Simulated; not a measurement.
**Geometry relaxation of Ni (part 1 of 2)**

The run: geometry relaxation of Ni (1 atom in the cell). Method and program: DFT, LDA, PAW with the program's default frozen-core files, scalar-relativistic, spin-polarised.

The structure was built on a prototype by a generator; it need not be a known phase. It belongs to a series of runs on one base structure; here: cell relaxed at zero pressure. Figures and captions count atoms from 1; the log counts them from 0 in places.

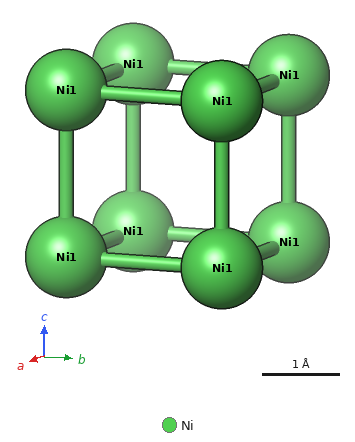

*The starting structure (ball-and-stick view of the cell of the calculation, seen slightly off an axis; atoms are numbered from 1 in the order of the input). An atom can appear more than once, as a periodic image.*

Near neighbours in the periodic cell (some may lie outside the picture): Ni has 6 Ni at 2.21 Å.

### Input file
```yaml
crystal:
  lattice:
    - [2.2136561036, 0.0, 0.0]
    - [0.0, 2.2136561036, 0.0]
    - [0.0, 0.0, 2.2136561036]
  atoms:
    - { symbol: Ni, position: [0.0, 0.0, 0.0], spin: 1.0 }
magnetization:
  spin_polarized: true
kpoints:
  mp_grid: { grid: [19, 19, 19] }
scf:
  occupations: { method: fermi_dirac, width: 0.1 }
hamiltonian:
  xc: lda
  pseudopotentials: { kind: paw }
output:
  forces: true
  stress: true
relax:
  f_tol: 0.005
  max_steps: 40
  cell: {}
```

Machine: 1 thread of Arm Neoverse V2, 112 GiB of memory available, shared host.

Run as:
```bash
dft run input.yaml --threads 1 --pin off --max-ram 3072MiB --backend cpu --events-out ev --progress --plain --runs-dir out
```

### Log
```
Engine: dft, aarch64-unknown-linux-gnu
Pseudopotentials: kind: paw
Pseudopotential: Ni, paw, valence charge 18, recommended cutoff 420 eV (normal), Ni.paw
Functional definition: SPW92
  exchange = slater_x
  correlation = pw_c
Crystal: 1 atoms, lattice volume = 10.848 Å³
Basis set: ecut = 420 eV, 203 PW (Γ)
Bands: 14, of which v1, the nominal top of the filled ones, is band 9 counted from 1 (8 counted from 0)
Symmetry: 48 space group operations
Space group: Pm-3m (ITA 221), of the structure as read, at distance tolerance 2.2e-5 Å
Magnetic group: BNS 221.92 (UNI 1594), of the structure as read, at distance tolerance 2.2e-5 Å
k-points: 220 of 6859
Non-local potential: Ni, projectors of the file, l = 0: 3, l = 1: 2, l = 2: 3, l = 3: 1
PAW form: soft (Blöchl's): semilocal exchange-correlation on the pseudo side does not see the compensation charge
PAW frozen core: Ni, regenerated for the run's functional, and the local potential with it (the file was generated under x = pbe(κ = 0.804, μ = 0.2195149727645171), c = pbe(β = 0.06672455060314922))
PAW one-centre angular grid: Ni, 590 points (default); XC on 64 Gauss nodes
Initial density: superposition of atomic densities (chi_scale 0.1, normalization cell)
Starting moments: Σ|m| = 1 μB on 1 of 1 site
Initial wavefunctions: pseudopotential atomic-orbital guess
Functional: x = slater, c = lda
SCF iter   1: F=—  HF=-5771.420813 eV  |F-HF|=—  |Δ(HF+E_count)|=         —  Δρ=6.39e-2 (↑5.15e-2 ↓6.39e-2)  dr2=7.52e-1  dr2_m=1.55e-2  M=0.921 μB ∫|m|=0.935 μB  β_m=0.30  ethr=3.10e-3  ⟨swp⟩=5.2  Hψ=33173  notcnv=0
Mixer restart at iter 1: flushing history
preconditioner: auto → none  [metal: Δε(μ)=0.004 eV  Ē_g=16.441 eV  σ=0.100 eV  W_gap=0.01  n_scr=6 (ndim 8)  ℏωp=35.7 eV  f_vac=0.000  D(μ)=1.83/eV (n_scr^D=26)  sad-step TF]
SCF iter   2: F=—  HF=-5771.337258 eV  |F-HF|=—  |Δ(HF+E_count)|=   8.36e-2  Δρ=1.62e-2 (↑1.62e-2 ↓1.61e-2)  dr2=3.81e-2  dr2_m=3.96e-3  M=0.869 μB ∫|m|=0.885 μB  β_m=0.27  ethr=3.10e-3  ⟨swp⟩=2.4  Hψ=12372  notcnv=0  defer=83
SCF iter   3: F=—  HF=-5771.696012 eV  |F-HF|=—  |Δ(HF+E_count)|=         —  Δρ=5.24e-2 (↑2.86e-2 ↓5.24e-2)  dr2=4.68e-2  dr2_m=1.54e-1  M=0.642 μB ∫|m|=0.653 μB  β_m=0.27  ethr=2.12e-4  ⟨swp⟩=2.1  Hψ=10294  notcnv=0  defer=83
Mixer restart at iter 3: flushing history
SCF iter   4: F=—  HF=-5772.023126 eV  |F-HF|=—  |Δ(HF+E_count)|=   3.27e-1  Δρ=4.32e-2 (↑2.95e-2 ↓4.32e-2)  dr2=1.78e-2  dr2_m=1.28e-1  M=0.596 μB ∫|m|=0.608 μB  β_m=0.51  ethr=2.12e-4  ⟨swp⟩=2.0  Hψ=10142  notcnv=0  defer=80
SCF iter   5: F=—  HF=-5772.625632 eV  |F-HF|=—  |Δ(HF+E_count)|=   6.03e-1  Δρ=5.52e-2 (↑1.40e-2 ↓5.52e-2)  dr2=2.70e-1  dr2_m=4.95e-2  M=0.413 μB ∫|m|=0.426 μB  β_m=0.28  ethr=9.87e-5  ⟨swp⟩=2.5  Hψ=10945  notcnv=0  defer=82
SCF iter   6: F=—  HF=-5772.523919 eV  |F-HF|=—  |Δ(HF+E_count)|=   1.02e-1  Δρ=2.04e-2 (↑2.04e-2 ↓7.44e-3)  dr2=3.65e-2  dr2_m=5.06e-3  M=0.288 μB ∫|m|=0.303 μB  β_m=0.41  ethr=9.87e-5  ⟨swp⟩=3.0  Hψ=14102  notcnv=0  defer=83
SCF iter   7: F=—  HF=-5772.546049 eV  |F-HF|=—  |Δ(HF+E_count)|=   2.21e-2  Δρ=1.06e-2 (↑1.06e-2 ↓7.50e-3)  dr2=1.88e-2  dr2_m=4.70e-4  M=0.264 μB ∫|m|=0.277 μB  β_m=0.70  ethr=9.87e-5  ⟨swp⟩=2.6  Hψ=13701  notcnv=0  defer=120
SCF iter   8: F=—  HF=-5772.595690 eV  |F-HF|=—  |Δ(HF+E_count)|=   4.96e-2  Δρ=9.77e-3 (↑8.03e-3 ↓9.77e-3)  dr2=1.97e-2  dr2_m=1.32e-4  M=0.274 μB ∫|m|=0.284 μB  β_m=0.85  ethr=9.87e-5  ⟨swp⟩=2.4  Hψ=8879  notcnv=0  defer=142
SCF iter   9: F=—  HF=-5772.604356 eV  |F-HF|=—  |Δ(HF+E_count)|=   8.67e-3  Δρ=3.86e-3 (↑2.34e-3 ↓3.86e-3)  dr2=1.50e-4  dr2_m=9.48e-4  M=0.306 μB ∫|m|=0.316 μB  β_m=0.93  ethr=9.87e-5  ⟨swp⟩=2.1  Hψ=9919  notcnv=0  defer=142
SCF iter  10: F=—  HF=-5772.604343 eV  |F-HF|=—  |Δ(HF+E_count)|=   1.34e-5  Δρ=6.71e-4 (↑6.71e-4 ↓2.93e-4)  dr2=9.91e-6  dr2_m=2.26e-5  M=0.319 μB ∫|m|=0.329 μB  β_m=0.96  ethr=8.36e-7  ⟨swp⟩=1.9  Hψ=9751  notcnv=0  defer=142
SCF iter  11: F=—  HF=-5772.604342 eV  |F-HF|=—  |Δ(HF+E_count)|=   1.10e-6  Δρ=2.60e-4 (↑2.60e-4 ↓2.49e-4)  dr2=8.02e-9  dr2_m=6.44e-6  M=0.321 μB ∫|m|=0.332 μB  β_m=0.98  ethr=5.51e-8  ⟨swp⟩=1.6  Hψ=7084  notcnv=0  defer=142
SCF iter  12: F=—  HF=-5772.604341 eV  |F-HF|=—  |Δ(HF+E_count)|=   4.48e-7  Δρ=6.41e-5 (↑2.72e-5 ↓6.41e-5)  dr2=5.24e-7  dr2_m=3.82e-8  M=0.323 μB ∫|m|=0.333 μB  β_m=0.98  ethr=4.46e-11  ⟨swp⟩=2.7  Hψ=11813  notcnv=0  defer=142
SCF iter  13: F=—  HF=-5772.604341 eV  |F-HF|=—  |Δ(HF+E_count)|=   1.63e-8  Δρ=1.26e-5 (↑1.26e-5 ↓6.90e-6)  dr2=2.34e-9  dr2_m=9.36e-9  M=0.322 μB ∫|m|=0.333 μB  β_m=0.92  ethr=4.46e-11  ⟨swp⟩=2.1  Hψ=10409  notcnv=0  defer=142
SCF iter  14: F=—  HF=-5772.604341 eV  |F-HF|=—  |Δ(HF+E_count)|=   1.04e-9  Δρ=2.93e-6 (↑1.74e-6 ↓2.93e-6)  dr2=9.81e-11  dr2_m=5.40e-10  M=0.322 μB ∫|m|=0.333 μB  β_m=0.94  ethr=1.30e-11  ⟨swp⟩=1.5  Hψ=7220  notcnv=0  defer=142
SCF iter  15: F=-5772.604341 eV  HF=-5772.604341 eV  |F-HF|=1.82e-12  |Δ(HF+E_count)|=  3.09e-11  Δρ=5.62e-8 (↑1.60e-8 ↓5.62e-8)  dr2=1.86e-13  dr2_m=1.00e-13  M=0.322 μB ∫|m|=0.333 μB  ethr=1.00e-12  ⟨swp⟩=1.0  Hψ=15148  notcnv=0
SCF 1 converged in 15 iterations: F = -5772.604341 eV  dr2 = 1.86e-13
  greatest PAW one-centre occupation: 1.002 electrons in one spin orbital (limit 2), on the Ni atom at site 0 (counted from 0), in its partial waves of l = 1
relax step   1: F+E_penalty+E_count = -5772.60434129 eV  Δ(F+E_penalty+E_count) = +0.000e0 eV  max|allowed force component| = 0.000e0 eV/Å  Δτ_max = 0.0000 Å  P = +13.592 GPa  Ω = 10.848 Å³  (15 SCF iters, dr2 threshold 1.00e-7 eV, accepted)
Crystal: 1 atoms, lattice volume = 11.179 Å³
Initial density: handed on by an earlier stage of this run
Starting moments: Σ|m| = 1 μB on 1 of 1 site; this step starts from the density that it was given
Initial wavefunctions: those handed on with the density
iter 1 solved again at ethr=3.32e-5 eV; its pass at ethr=3.10e-3 eV (dr2=5.97e-3 eV) is discarded
SCF iter   1: F=—  HF=-5772.624063 eV  |F-HF|=—  |Δ(HF+E_count)|=         —  Δρ=6.21e-3 (↑6.21e-3 ↓3.76e-3)  dr2=6.06e-3  dr2_m=3.17e-4  M=0.321 μB ∫|m|=0.334 μB  β_m=0.30  ethr=3.32e-5  ⟨swp⟩=1.1  Hψ=38355  notcnv=0
preconditioner: auto → none  [metal: Δε(μ)=0.003 eV  Ē_g=17.033 eV  σ=0.100 eV  W_gap=0.01  n_scr=6 (ndim 8)  ℏωp=35.1 eV  f_vac=0.000  D(μ)=1.87/eV (n_scr^D=26)]
SCF iter   2: F=—  HF=-5772.622485 eV  |F-HF|=—  |Δ(HF+E_count)|=   1.58e-3  Δρ=3.33e-3 (↑1.36e-3 ↓3.33e-3)  dr2=4.84e-4  dr2_m=4.05e-4  M=0.327 μB ∫|m|=0.339 μB  β_m=0.27  ethr=3.32e-5  ⟨swp⟩=2.1  Hψ=9054  notcnv=0
SCF iter   3: F=—  HF=-5772.622757 eV  |F-HF|=—  |Δ(HF+E_count)|=   2.71e-4  Δρ=2.13e-3 (↑2.13e-3 ↓2.13e-3)  dr2=1.31e-5  dr2_m=4.54e-4  M=0.331 μB ∫|m|=0.343 μB  β_m=0.64  ethr=2.69e-6  ⟨swp⟩=2.3  Hψ=9002  notcnv=0
SCF iter   4: F=—  HF=-5772.623689 eV  |F-HF|=—  |Δ(HF+E_count)|=         —  Δρ=2.87e-3 (↑1.70e-3 ↓2.87e-3)  dr2=1.09e-4  dr2_m=5.29e-4  M=0.341 μB ∫|m|=0.353 μB  β_m=0.64  ethr=7.30e-8  ⟨swp⟩=2.0  Hψ=10144  notcnv=0
Mixer restart at iter 4: flushing history
SCF iter   5: F=—  HF=-5772.624286 eV  |F-HF|=—  |Δ(HF+E_count)|=   5.97e-4  Δρ=2.47e-3 (↑2.47e-3 ↓1.73e-3)  dr2=3.17e-5  dr2_m=4.49e-4  M=0.349 μB ∫|m|=0.361 μB  β_m=0.82  ethr=7.30e-8  ⟨swp⟩=2.1  Hψ=10381  notcnv=0
SCF iter   6: F=—  HF=-5772.624713 eV  |F-HF|=—  |Δ(HF+E_count)|=   4.27e-4  Δρ=3.09e-3 (↑4.63e-4 ↓3.09e-3)  dr2=5.80e-4  dr2_m=2.62e-4  M=0.355 μB ∫|m|=0.368 μB  β_m=0.06  ethr=7.30e-8  ⟨swp⟩=2.0  Hψ=10366  notcnv=0
SCF iter   7: F=—  HF=-5772.624668 eV  |F-HF|=—  |Δ(HF+E_count)|=   4.51e-5  Δρ=1.61e-3 (↑1.38e-3 ↓1.61e-3)  dr2=6.64e-6  dr2_m=2.28e-4  M=0.358 μB ∫|m|=0.370 μB  β_m=0.55  ethr=7.30e-8  ⟨swp⟩=2.1  Hψ=10378  notcnv=0
SCF iter   8: F=—  HF=-5772.624821 eV  |F-HF|=—  |Δ(HF+E_count)|=   1.53e-4  Δρ=1.82e-4 (↑1.28e-4 ↓1.82e-4)  dr2=6.06e-6  dr2_m=2.90e-7  M=0.374 μB ∫|m|=0.386 μB  β_m=0.77  ethr=3.69e-8  ⟨swp⟩=2.2  Hψ=10852  notcnv=0
SCF iter   9: F=—  HF=-5772.624831 eV  |F-HF|=—  |Δ(HF+E_count)|=   1.04e-5  Δρ=1.73e-4 (↑6.93e-5 ↓1.73e-4)  dr2=3.57e-6  dr2_m=3.76e-7  M=0.373 μB ∫|m|=0.385 μB  β_m=0.89  ethr=3.37e-8  ⟨swp⟩=1.2  Hψ=6659  notcnv=0
SCF iter  10: F=—  HF=-5772.624835 eV  |F-HF|=—  |Δ(HF+E_count)|=   3.91e-6  Δρ=4.90e-5 (↑1.32e-5 ↓4.90e-5)  dr2=9.88e-8  dr2_m=9.39e-8  M=0.372 μB ∫|m|=0.384 μB  β_m=0.94  ethr=1.99e-8  ⟨swp⟩=2.1  Hψ=8329  notcnv=0
SCF iter  11: F=-5772.624836 eV  HF=-5772.624836 eV  |F-HF|=2.36e-10  |Δ(HF+E_count)|=   1.70e-7  Δρ=2.13e-6 (↑5.45e-7 ↓2.13e-6)  dr2=3.52e-10  dr2_m=1.35e-10  M=0.371 μB ∫|m|=0.384 μB  ethr=5.49e-10  ⟨swp⟩=2.8  Hψ=21405  notcnv=0
SCF 2 converged in 11 iterations: F = -5772.624836 eV  dr2 = 3.52e-10
relax step   2: F+E_penalty+E_count = -5772.62483553 eV  Δ(F+E_penalty+E_count) = -2.049e-2 eV  max|allowed force component| = 0.000e0 eV/Å  Δτ_max = 0.0000 Å  P = +6.651 GPa  Ω = 11.179 Å³  energy of the carried Pulay correction = -2.375e-4 eV  (11 SCF iters, dr2 threshold 1.00e-7 eV, accepted)
Crystal: 1 atoms, lattice volume = 11.516 Å³
Basis set: ecut = 420 eV, 251 PW (Γ)
iter 1 solved again at ethr=3.07e-5 eV; its pass at ethr=3.10e-3 eV (dr2=5.52e-3 eV) is discarded
SCF iter   1: F=—  HF=-5772.631690 eV  |F-HF|=—  |Δ(HF+E_count)|=         —  Δρ=5.97e-3 (↑5.97e-3 ↓3.51e-3)  dr2=5.64e-3  dr2_m=3.03e-4  M=0.371 μB ∫|m|=0.386 μB  β_m=0.30  ethr=3.07e-5  ⟨swp⟩=1.3  Hψ=38753  notcnv=0
preconditioner: auto → none  [metal: Δε(μ)=0.006 eV  Ē_g=16.657 eV  σ=0.100 eV  W_gap=0.02  n_scr=6 (ndim 8)  ℏωp=34.6 eV  f_vac=0.000  D(μ)=1.88/eV (n_scr^D=26)]
SCF iter   2: F=—  HF=-5772.630133 eV  |F-HF|=—  |Δ(HF+E_count)|=   1.56e-3  Δρ=2.91e-3 (↑1.20e-3 ↓2.91e-3)  dr2=4.25e-4  dr2_m=2.99e-4  M=0.375 μB ∫|m|=0.390 μB  β_m=0.27  ethr=3.07e-5  ⟨swp⟩=2.1  Hψ=8794  notcnv=0
SCF iter   3: F=—  HF=-5772.630357 eV  |F-HF|=—  |Δ(HF+E_count)|=   2.24e-4  Δρ=2.01e-3 (↑2.01e-3 ↓1.95e-3)  dr2=1.31e-5  dr2_m=4.03e-4  M=0.380 μB ∫|m|=0.394 μB  β_m=0.64  ethr=2.36e-6  ⟨swp⟩=2.2  Hψ=9158  notcnv=0
SCF iter   4: F=—  HF=-5772.631098 eV  |F-HF|=—  |Δ(HF+E_count)|=         —  Δρ=2.31e-3 (↑1.51e-3 ↓2.31e-3)  dr2=5.74e-5  dr2_m=3.82e-4  M=0.388 μB ∫|m|=0.402 μB  β_m=0.64  ethr=7.26e-8  ⟨swp⟩=2.0  Hψ=10211  notcnv=0
Mixer restart at iter 4: flushing history
SCF iter   5: F=—  HF=-5772.631590 eV  |F-HF|=—  |Δ(HF+E_count)|=   4.93e-4  Δρ=1.79e-3 (↑1.79e-3 ↓1.57e-3)  dr2=4.07e-6  dr2_m=2.97e-4  M=0.394 μB ∫|m|=0.408 μB  β_m=0.82  ethr=7.26e-8  ⟨swp⟩=2.0  Hψ=10367  notcnv=0
SCF iter   6: F=—  HF=-5772.632042 eV  |F-HF|=—  |Δ(HF+E_count)|=   4.52e-4  Δρ=2.49e-3 (↑4.17e-4 ↓2.49e-3)  dr2=4.76e-4  dr2_m=1.40e-4  M=0.401 μB ∫|m|=0.415 μB  β_m=0.24  ethr=2.26e-8  ⟨swp⟩=2.6  Hψ=11062  notcnv=0
SCF iter   7: F=—  HF=-5772.632085 eV  |F-HF|=—  |Δ(HF+E_count)|=   4.27e-5  Δρ=7.21e-4 (↑7.21e-4 ↓5.39e-4)  dr2=1.88e-6  dr2_m=4.13e-5  M=0.408 μB ∫|m|=0.422 μB  β_m=0.62  ethr=2.26e-8  ⟨swp⟩=3.1  Hψ=12398  notcnv=0
SCF iter   8: F=—  HF=-5772.632088 eV  |F-HF|=—  |Δ(HF+E_count)|=   3.09e-6  Δρ=1.22e-4 (↑1.22e-4 ↓1.19e-4)  dr2=3.83e-6  dr2_m=9.53e-8  M=0.413 μB ∫|m|=0.428 μB  β_m=0.81  ethr=1.04e-8  ⟨swp⟩=2.3  Hψ=10192  notcnv=0
SCF iter   9: F=—  HF=-5772.632093 eV  |F-HF|=—  |Δ(HF+E_count)|=   5.31e-6  Δρ=1.17e-4 (↑5.65e-5 ↓1.17e-4)  dr2=1.92e-6  dr2_m=1.31e-7  M=0.413 μB ∫|m|=0.427 μB  β_m=0.90  ethr=1.04e-8  ⟨swp⟩=2.2  Hψ=7967  notcnv=0
SCF iter  10: F=—  HF=-5772.632095 eV  |F-HF|=—  |Δ(HF+E_count)|=   1.74e-6  Δρ=3.99e-5 (↑1.35e-5 ↓3.99e-5)  dr2=5.43e-8  dr2_m=7.28e-8  M=0.412 μB ∫|m|=0.427 μB  β_m=0.95  ethr=1.04e-8  ⟨swp⟩=2.1  Hψ=8342  notcnv=0
SCF iter  11: F=-5772.632095 eV  HF=-5772.632095 eV  |F-HF|=7.43e-9  |Δ(HF+E_count)|=   9.40e-8  Δρ=7.72e-6 (↑3.96e-6 ↓7.72e-6)  dr2=8.88e-9  dr2_m=4.41e-10  M=0.412 μB ∫|m|=0.426 μB  ethr=3.02e-10  ⟨swp⟩=2.4  Hψ=21643  notcnv=0
SCF 3 converged in 11 iterations: F = -5772.632095 eV  dr2 = 8.88e-9
relax step   3: F+E_penalty+E_count = -5772.63209510 eV  Δ(F+E_penalty+E_count) = -7.260e-3 eV  max|allowed force component| = 0.000e0 eV/Å  Δτ_max = 0.0000 Å  P = +0.639 GPa  Ω = 11.516 Å³  energy of the carried Pulay correction = -4.719e-4 eV  (11 SCF iters, dr2 threshold 1.00e-7 eV, accepted)
Crystal: 1 atoms, lattice volume = 11.553 Å³
iter 1 solved again at ethr=5.13e-7 eV; its pass at ethr=3.10e-3 eV (dr2=9.23e-5 eV) is discarded
SCF iter   1: F=—  HF=-5772.632144 eV  |F-HF|=—  |Δ(HF+E_count)|=         —  Δρ=6.30e-4 (↑6.30e-4 ↓3.62e-4)  dr2=6.21e-5  dr2_m=3.40e-6  M=0.412 μB ∫|m|=0.427 μB  β_m=0.65  ethr=5.13e-7  ⟨swp⟩=2.0  Hψ=36948  notcnv=0
preconditioner: auto → none  [metal: Δε(μ)=0.007 eV  Ē_g=16.573 eV  σ=0.100 eV  W_gap=0.02  n_scr=0 (ndim 8)  ℏωp=34.5 eV  f_vac=0.000  D(μ)=1.87/eV (n_scr^D=26)]
SCF iter   2: F=—  HF=-5772.632185 eV  |F-HF|=—  |Δ(HF+E_count)|=   4.14e-5  Δρ=1.00e-3 (↑7.16e-4 ↓1.00e-3)  dr2=1.80e-4  dr2_m=2.78e-6  M=0.413 μB ∫|m|=0.427 μB  β_m=0.26  ethr=3.45e-7  ⟨swp⟩=2.2  Hψ=10084  notcnv=0  recentre
SCF iter   3: F=—  HF=-5772.632128 eV  |F-HF|=—  |Δ(HF+E_count)|=   5.68e-5  Δρ=2.01e-4 (↑2.01e-4 ↓1.53e-4)  dr2=3.67e-7  dr2_m=3.19e-6  M=0.412 μB ∫|m|=0.427 μB  β_m=0.64  ethr=3.45e-7  ⟨swp⟩=2.3  Hψ=9207  notcnv=0
SCF iter   4: F=—  HF=-5772.632140 eV  |F-HF|=—  |Δ(HF+E_count)|=   1.12e-5  Δρ=2.58e-4 (↑1.40e-4 ↓2.58e-4)  dr2=1.20e-6  dr2_m=4.13e-6  M=0.414 μB ∫|m|=0.428 μB  β_m=0.64  ethr=2.04e-9  ⟨swp⟩=2.0  Hψ=10142  notcnv=0
SCF iter   5: F=—  HF=-5772.632142 eV  |F-HF|=—  |Δ(HF+E_count)|=   2.93e-6  Δρ=2.26e-4 (↑1.10e-4 ↓2.26e-4)  dr2=1.09e-6  dr2_m=2.95e-6  M=0.414 μB ∫|m|=0.429 μB  β_m=0.17  ethr=2.04e-9  ⟨swp⟩=1.6  Hψ=7064  notcnv=0
SCF iter   6: F=—  HF=-5772.632143 eV  |F-HF|=—  |Δ(HF+E_count)|=   6.32e-8  Δρ=1.18e-4 (↑1.18e-4 ↓9.43e-5)  dr2=7.56e-8  dr2_m=1.17e-6  M=0.414 μB ∫|m|=0.429 μB  β_m=0.32  ethr=2.04e-9  ⟨swp⟩=2.1  Hψ=8966  notcnv=0
SCF iter   7: F=—  HF=-5772.632147 eV  |F-HF|=—  |Δ(HF+E_count)|=   4.58e-6  Δρ=5.94e-5 (↑5.94e-5 ↓5.57e-5)  dr2=4.83e-9  dr2_m=3.46e-7  M=0.415 μB ∫|m|=0.430 μB  β_m=0.60  ethr=4.20e-10  ⟨swp⟩=2.0  Hψ=10297  notcnv=0
SCF iter   8: F=—  HF=-5772.632148 eV  |F-HF|=—  |Δ(HF+E_count)|=   5.53e-7  Δρ=7.80e-6 (↑6.92e-6 ↓7.80e-6)  dr2=7.43e-9  dr2_m=2.61e-10  M=0.416 μB ∫|m|=0.431 μB  β_m=0.77  ethr=2.68e-11  ⟨swp⟩=3.0  Hψ=11282  notcnv=0
iter 9 did not close the SCF: its close was put off for a magnetic moment that had not settled (scf_convergence_deferred on its scf_iter line)
SCF iter   9: F=-5772.632148 eV  HF=-5772.632148 eV  |F-HF|=3.93e-8  |Δ(HF+E_count)|=   4.38e-8  Δρ=1.91e-5 (↑7.70e-6 ↓1.91e-5)  dr2=4.88e-8  dr2_m=3.91e-9  M=0.416 μB ∫|m|=0.431 μB  β_m=0.88  ethr=2.68e-11  ⟨swp⟩=2.1  Hψ=18394  notcnv=0
SCF iter  10: F=-5772.632148 eV  HF=-5772.632148 eV  |F-HF|=8.68e-10  |Δ(HF+E_count)|=   7.20e-9  Δρ=2.69e-6 (↑1.24e-6 ↓2.69e-6)  dr2=1.06e-9  dr2_m=6.29e-11  M=0.416 μB ∫|m|=0.431 μB  ethr=2.68e-11  ⟨swp⟩=2.1  Hψ=18434  notcnv=0
SCF 4 converged in 10 iterations: F = -5772.632148 eV  dr2 = 1.06e-9
```

The run behind this took 36 s of wall time on one thread of Arm Neoverse V2. The machine was shared with other jobs. The program was a development build.
